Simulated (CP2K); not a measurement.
# F 1s spectrum of fluoroacetylene

The F K edge of one free molecule of fluoroacetylene (C₂HF), computed by linear-response time-dependent DFT in CP2K (PBE with 45 % exact exchange, aug-cc-pVTZ basis) at a relaxed geometry; the core level is corrected by the GW2X method. Each line is drawn as a Gaussian of 0.6 eV full width. The dashed line marks the ionisation threshold.

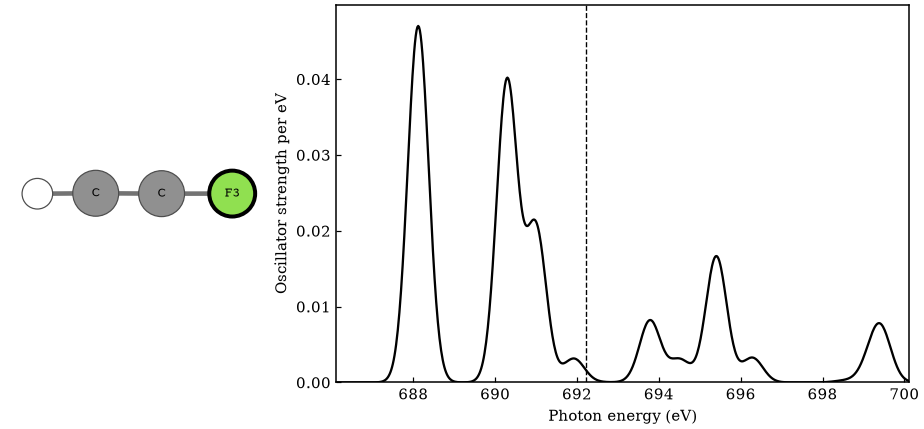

The first maximum lies at 688.1 eV, 4.1 eV below the threshold at 692.2 eV. Measured lines are widened by vibrations, which aren't included, and lines and thresholds may lie up to about 3 eV away. Above the threshold the continuum is cut into single lines by the finite basis, so their positions mean little.

Cost of the run (CP2K, core-level spectrum, PBEh(45%), all-electron, C2HF, 4 atoms, basis aug-cc-pVTZ): 18 s of wall time on 2 threads of Arm Neoverse V1, shared host.
